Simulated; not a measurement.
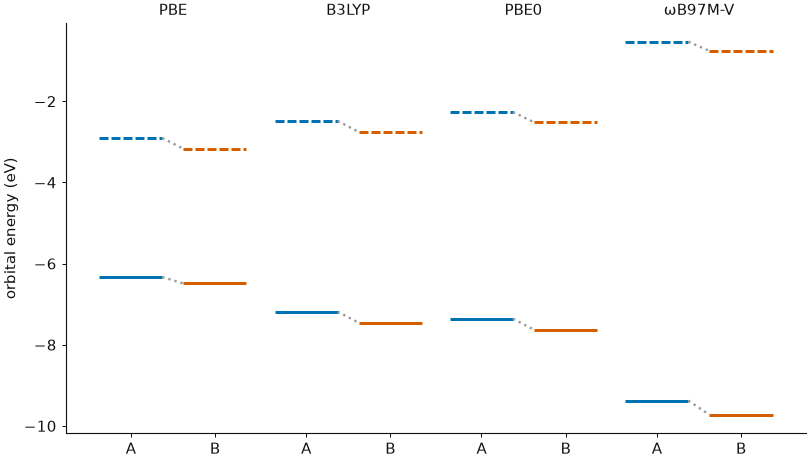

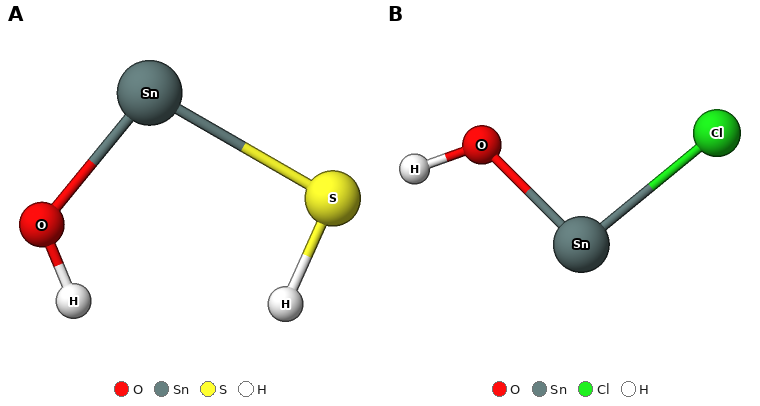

One change: A, SnH₂SO (SMILES [OH][Sn][SH]), becomes B, SnHOCl (SMILES [OH][Sn][Cl]). SH on Sn is replaced by Cl. HOMO (solid) and LUMO (dashed) computed in def2-TZVPP at PBE0-D4/def2-TZVP geometries, both minima by their frequencies, gas phase.

**What does the change do to HOMO and LUMO?**

PBE: the HOMO falls by 0.16 eV, the LUMO falls by 0.26 eV, and the separation goes from 3.42 to 3.32 eV. B3LYP: the HOMO falls by 0.28 eV, the LUMO falls by 0.27 eV, and the separation goes from 4.70 to 4.70 eV. PBE0: the HOMO falls by 0.27 eV, the LUMO falls by 0.26 eV, and the separation goes from 5.10 to 5.11 eV. ωB97M-V: the HOMO falls by 0.35 eV, the LUMO falls by 0.23 eV, and the separation goes from 8.85 to 8.97 eV.

**Do the functionals agree on the effect?**

They agree on the direction for both levels; the HOMO shift lies between −0.35 and −0.16 eV and the LUMO shift between −0.27 and −0.23 eV, while the separations themselves differ by up to 5.6 eV between functionals.

Caveats: core potentials past krypton; spin-orbit coupling is left out, and with Sn it can shift these values.
